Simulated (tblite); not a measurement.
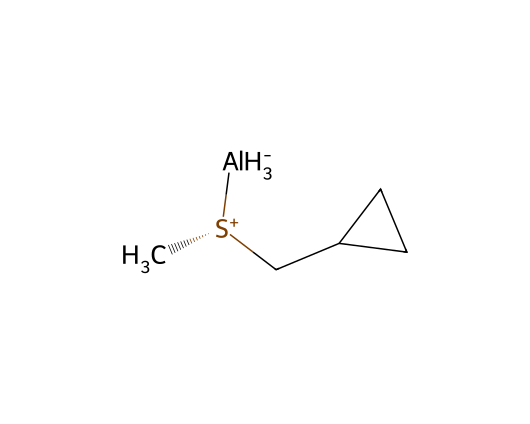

Source: calculation with tblite.

2D structure.

Write the SMILES.

C[S@+]([AlH3-])CC1CC1

Give the formula, hydrogens included.

C5H13AlS.

An optimisation with GFN2-xTB gave a structure of which point group?

C1.

The GFN2-xTB harmonic vibrations run behind this (20 atoms in its input) took 2.6 s (wall time) on one thread of Intel Xeon at 2.5 GHz, with a peak memory of 0.18 GiB. The host was shared with other jobs, which can slow a run.
